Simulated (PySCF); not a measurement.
# GaSiH$_{2}$Cl$_{3}$O$_{3}$: geometry relaxation

GaSiH$_{2}$Cl$_{3}$O$_{3}$, computed with PBE0-D3(BJ)/def2-SVP geometry optimisation, gas phase (PySCF 2.14.0).

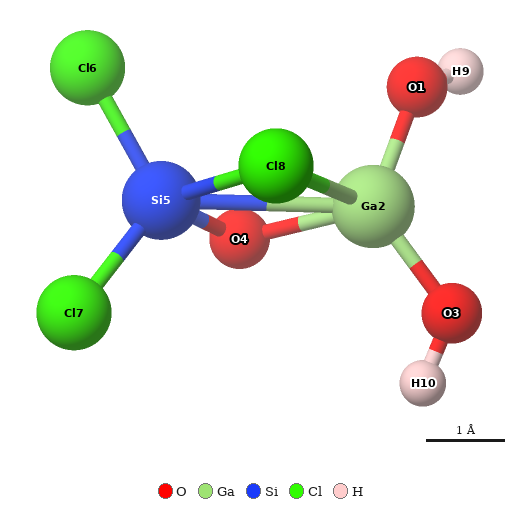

**Figure 1.** The structure as given in the input (ball-and-stick view, seen at a tilt; atoms are numbered from 1 in the order of the input). Sticks mark near contacts. Bond lengths as drawn: Cl–Ga 2.30 Å, Cl–Si 1.99 to 2.21 Å, Ga–O 1.70 to 1.94 Å, Ga–Si 2.75 Å, H–O 0.94 to 0.98 Å and O–Si 1.55 Å.

### Results in brief

```tsv
quantity	value
outcome	converged
total energy	−3820.124207 hartree
dipole moment	1.71 D
point group	C1
hardware	1 CPU thread, shared host
wall time	4.1 min
peak memory	0.82 GiB
```

### The input
```
{"job": {"xc": "PBE0", "basis": "def2-SVP", "d3": "d3bj", "grid": 2, "kind": "geom", "shake": 0.01}, "charge": 0, "multiplicity": 1}
O     -0.861690    -0.141774    -2.063379
Ga     0.145176    -0.610442    -0.776493
O      1.174334    -1.984792    -0.830754
O     -0.685024    -0.360182     0.953406
Si    -0.264231     1.069566     1.361312
Cl    -1.602117     2.526577     1.194162
Cl     0.874920     1.152422     3.003574
Cl     1.169813     1.392038    -0.289696
H     -1.452422    -0.698927    -2.540349
H      1.542795    -2.370070    -0.010309
```

The first line tells a small driver script what to run in PySCF; the rest is the geometry in Å.

Launch command:
```bash
OMP_NUM_THREADS=1 python <driver script> task.json out
```

### The program's output
```
step   0  E = -3820.10013636  max force = 0.036432
step   1  E = -3820.11445539  max force = 0.017555
step   2  E = -3820.11622490  max force = 0.010340
step   3  E = -3820.11737026  max force = 0.006732
step   4  E = -3820.11843333  max force = 0.009022
step   5  E = -3820.11988786  max force = 0.008208
step   6  E = -3820.12084674  max force = 0.008043
step   7  E = -3820.12202478  max force = 0.009084
step   8  E = -3820.12300040  max force = 0.010733
step   9  E = -3820.12361575  max force = 0.006192
step  10  E = -3820.12393258  max force = 0.003469
step  11  E = -3820.12402853  max force = 0.001843
step  12  E = -3820.12408789  max force = 0.001584
step  13  E = -3820.12412826  max force = 0.001568
step  14  E = -3820.12415104  max force = 0.001080
step  15  E = -3820.12417283  max force = 0.001068
step  16  E = -3820.12418864  max force = 0.000944
step  17  E = -3820.12419928  max force = 0.000744
step  18  E = -3820.12420713  max force = 0.000449
optimisation converged
```

### Trajectory as extended XYZ (Å, eV, eV/Å), 10 of the 19 frames kept, from step=0 to step=18
```
10
Properties=species:S:1:pos:R:3:forces:R:3 step=0 energy=-103950.21945
O    -0.8617   -0.1418   -2.0634   -0.6874   1.4627  -1.2660
Ga    0.1452   -0.6104   -0.7765   -0.6045  -0.6939   1.5523
O     1.1743   -1.9848   -0.8307    1.4744  -1.7109   0.6188
O    -0.6850   -0.3602    0.9534   -0.4889  -1.8734  -0.9250
Si   -0.2642    1.0696    1.3613    0.9906   1.0160   0.1020
Cl   -1.6021    2.5266    1.1942   -0.5149   0.7185   0.1174
Cl    0.8749    1.1524    3.0036    0.2409   0.3008   0.6576
Cl    1.1698    1.3920   -0.2897    0.4895   1.0256   0.2487
H    -1.4524   -0.6989   -2.5404   -0.4703  -0.7317  -0.3740
H     1.5428   -2.3701   -0.0103   -0.4295   0.4862  -0.7320
10
Properties=species:S:1:pos:R:3:forces:R:3 step=2 energy=-103950.65724
O    -0.9128   -0.1391   -2.1727    0.1361   0.0357   0.1480
Ga    0.0939   -0.6661   -0.8010   -0.4118  -0.5317  -0.1601
O     1.1806   -2.0749   -0.8593   -0.0091   0.2069   0.0337
O    -0.6615   -0.3584    0.9011   -0.0413  -0.1090  -0.0724
Si   -0.2116    1.0986    1.3615    0.3896   0.3403  -0.0879
Cl   -1.5711    2.5986    1.3049   -0.0324  -0.0574   0.0135
Cl    0.8679    1.2308    3.0764   -0.0686  -0.0493  -0.0010
Cl    1.1992    1.4787   -0.2579    0.0033   0.2291   0.1868
H    -1.4301   -0.8491   -2.5652    0.0481  -0.0452  -0.0367
H     1.4870   -2.3445    0.0137   -0.0139  -0.0194  -0.0238
10
Properties=species:S:1:pos:R:3:forces:R:3 step=4 energy=-103950.71733
O    -0.9097   -0.1740   -2.1804   -0.3085   0.0502  -0.2956
Ga    0.0143   -0.7132   -0.7866   -0.2607  -0.0512   0.4639
O     1.1421   -2.0602   -0.8412    0.3527  -0.3094   0.1455
O    -0.6757   -0.3206    0.9113    0.1301   0.1672  -0.0966
Si   -0.1672    1.1415    1.3487   -0.0199  -0.2292  -0.1532
Cl   -1.5581    2.6106    1.3491   -0.0572   0.0778   0.0042
Cl    0.8906    1.2116    3.0751    0.0586   0.0009   0.0738
Cl    1.1838    1.5151   -0.2654    0.1028   0.2233   0.0749
H    -1.3415   -0.9045   -2.6372    0.0533   0.0652  -0.0838
H     1.4629   -2.3317    0.0281   -0.0511   0.0051  -0.1331
10
Properties=species:S:1:pos:R:3:forces:R:3 step=6 energy=-103950.78300
O    -0.9779   -0.2691   -2.1909   -0.2452  -0.0168   0.0494
Ga   -0.1371   -0.7996   -0.7322    0.0979  -0.1005  -0.0609
O     1.0978   -2.0626   -0.7957    0.0519  -0.1360  -0.0115
O    -0.6892   -0.2485    0.9235    0.0988   0.3095   0.0438
Si   -0.1053    1.2115    1.3256   -0.4136  -0.3620   0.1088
Cl   -1.5279    2.6556    1.4428    0.0173   0.0424  -0.0109
Cl    0.9539    1.1912    3.0578    0.0949   0.0179   0.0014
Cl    1.1544    1.6223   -0.2819    0.2278   0.1997  -0.0908
H    -1.1670   -0.9844   -2.8075    0.1042   0.0298  -0.0418
H     1.4397   -2.3418    0.0600   -0.0341   0.0159   0.0125
10
Properties=species:S:1:pos:R:3:forces:R:3 step=8 energy=-103950.84161
O    -1.1474   -0.4205   -2.1501   -0.0269  -0.0833   0.4060
Ga   -0.2538   -0.9081   -0.6961    0.3964  -0.1807  -0.5519
O     1.0719   -2.1012   -0.7575   -0.3996   0.1609  -0.1222
O    -0.6741   -0.1940    0.9068   -0.0958   0.0805   0.0889
Si   -0.0754    1.2582    1.2961   -0.0918   0.1131   0.1485
Cl   -1.5126    2.6825    1.5403    0.0635  -0.0863  -0.0277
Cl    1.0534    1.1797    2.9942   -0.0124   0.0040  -0.0963
Cl    1.1278    1.7932   -0.3072    0.0423   0.0285   0.0467
H    -0.9428   -0.9435   -2.9312    0.0846  -0.0445  -0.0136
H     1.3947   -2.3717    0.1063    0.0396   0.0077   0.1217
10
Properties=species:S:1:pos:R:3:forces:R:3 step=10 energy=-103950.86697
O    -1.2087   -0.4781   -2.1058    0.0051  -0.0370   0.0047
Ga   -0.2252   -0.9258   -0.7139    0.0848   0.0342  -0.0182
O     1.0657   -2.1365   -0.7538   -0.0931  -0.0334  -0.0014
O    -0.6478   -0.1846    0.8851   -0.0610  -0.1084  -0.0264
Si   -0.0763    1.2689    1.2872    0.0942   0.1784   0.0023
Cl   -1.5332    2.6662    1.5307    0.0007  -0.0231   0.0100
Cl    1.0755    1.2045    2.9678   -0.0335  -0.0066   0.0005
Cl    1.1397    1.8458   -0.2987   -0.0271  -0.0215   0.0341
H    -0.9288   -0.9082   -2.9215   -0.0137   0.0003   0.0037
H     1.3807   -2.3774    0.1245    0.0435   0.0171  -0.0093
10
Properties=species:S:1:pos:R:3:forces:R:3 step=12 energy=-103950.87120
O    -1.2109   -0.4965   -2.0971   -0.0264   0.0139  -0.0748
Ga   -0.2101   -0.9183   -0.7128   -0.0277   0.0298   0.0815
O     1.0506   -2.1542   -0.7601    0.0342  -0.0749   0.0255
O    -0.6439   -0.1727    0.8819    0.0297   0.0187  -0.0078
Si   -0.0746    1.2858    1.2864   -0.0248  -0.0500  -0.0162
Cl   -1.5391    2.6746    1.5154   -0.0125   0.0202   0.0027
Cl    1.0523    1.2206    2.9813    0.0065   0.0052   0.0188
Cl    1.1528    1.8483   -0.2918    0.0149   0.0157  -0.0028
H    -0.9421   -0.9386   -2.9099   -0.0117   0.0020   0.0039
H     1.4064   -2.3743    0.1083    0.0178   0.0194  -0.0307
10
Properties=species:S:1:pos:R:3:forces:R:3 step=14 energy=-103950.87292
O    -1.2185   -0.5151   -2.0936    0.0089   0.0202   0.0116
Ga   -0.2130   -0.9231   -0.7045   -0.0229  -0.0395  -0.0274
O     1.0385   -2.1719   -0.7603   -0.0138   0.0060  -0.0048
O    -0.6427   -0.1632    0.8817    0.0315   0.0384   0.0232
Si   -0.0746    1.2969    1.2847   -0.0390  -0.0555  -0.0014
Cl   -1.5396    2.6885    1.5019    0.0018   0.0037  -0.0060
Cl    1.0375    1.2354    2.9906    0.0045   0.0036  -0.0021
Cl    1.1627    1.8504   -0.2879    0.0198   0.0222  -0.0016
H    -0.9480   -0.9582   -2.9050    0.0005  -0.0117   0.0016
H     1.4394   -2.3649    0.0938    0.0088   0.0124   0.0069
10
Properties=species:S:1:pos:R:3:forces:R:3 step=16 energy=-103950.87394
O    -1.2298   -0.5258   -2.0880    0.0179   0.0035   0.0256
Ga   -0.2227   -0.9342   -0.6993   -0.0122  -0.0260  -0.0486
O     1.0292   -2.1826   -0.7569   -0.0136   0.0193  -0.0048
O    -0.6389   -0.1603    0.8827    0.0015  -0.0260   0.0141
Si   -0.0727    1.2994    1.2814    0.0038   0.0320   0.0085
Cl   -1.5376    2.6940    1.4853    0.0061  -0.0082  -0.0021
Cl    1.0331    1.2454    2.9923   -0.0067  -0.0010  -0.0066
Cl    1.1738    1.8506   -0.2849    0.0086   0.0139   0.0026
H    -0.9583   -0.9710   -2.8980   -0.0052  -0.0083   0.0016
H     1.4655   -2.3409    0.0870   -0.0002   0.0008   0.0097
10
Properties=species:S:1:pos:R:3:forces:R:3 step=18 energy=-103950.87444
O    -1.2393   -0.5297   -2.0822   -0.0003  -0.0043  -0.0119
Ga   -0.2272   -0.9412   -0.7001   -0.0092   0.0089   0.0070
O     1.0279   -2.1844   -0.7550    0.0155  -0.0059   0.0009
O    -0.6303   -0.1619    0.8829    0.0050  -0.0231  -0.0024
Si   -0.0675    1.3001    1.2782    0.0087   0.0222  -0.0030
Cl   -1.5367    2.6907    1.4760   -0.0018   0.0012   0.0017
Cl    1.0342    1.2501    2.9914   -0.0023   0.0003   0.0037
Cl    1.1819    1.8551   -0.2841    0.0005   0.0077   0.0048
H    -0.9768   -0.9803   -2.8924   -0.0093  -0.0011   0.0024
H     1.4754   -2.3237    0.0868   -0.0068  -0.0059  -0.0031
```

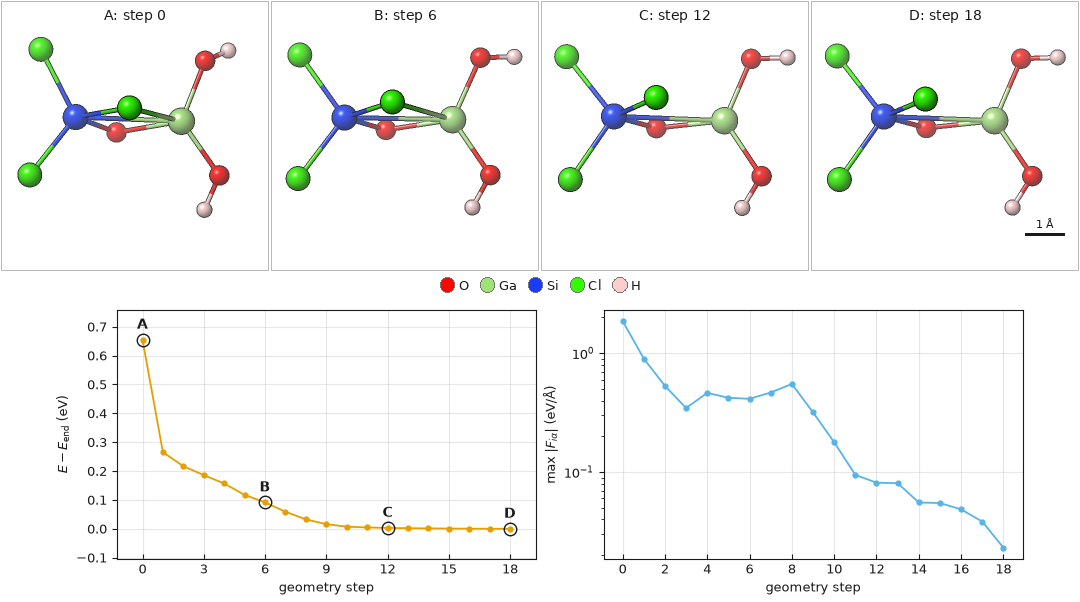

**Figure 2.** Frames of the relaxation (ball-and-stick view, seen at a tilt) above the curves, on which the letters mark them (steps are counted from 0).

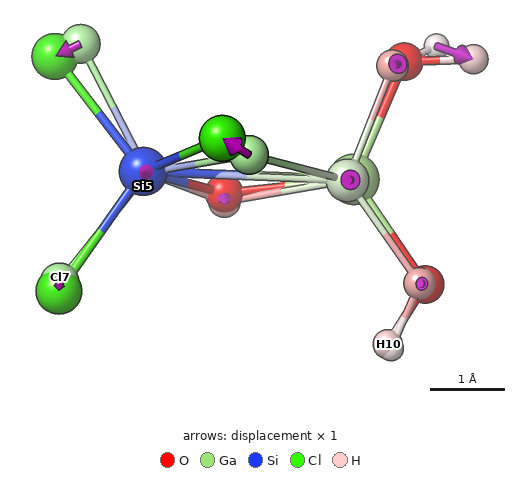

**Figure 3.** Start (faint) and end (solid) with the displacements as pink arrows, at true length (ball-and-stick view, seen at a tilt). The two geometries are laid on each other by the best rigid fit. After 18 geometry steps the energy has fallen by 0.655 eV. Largest force component: 1.9 eV/Å at the start, 0.023 eV/Å at the end. The largest move after the best rigid fit is that of H9, 0.69 Å. Largest moves by element: H 0.69 Å, Cl 0.50 Å, Ga 0.46 Å, O 0.45 Å, Si 0.23 Å. Among the contacts that change: Ga2–Cl8 2.301 → 3.159 Å, Ga2–Si5 2.750 → 2.994 Å, Si5–Cl8 2.210 → 2.076 Å, Ga2–O4 1.935 → 1.810 Å. Bonds break: Ga2–Cl8 (2.30 → 3.16 Å). Among the angles that change: Ga2–Si5–Cl8 54.0° → 74.6°, Ga2–O4–Si5 103.8° → 121.7°, Ga2–O1–H9 126.3° → 113.2°. (Atoms are counted from 1 in the order of the input.)

Hardware: one thread of AMD EPYC 9R45. The machine was shared with other jobs.
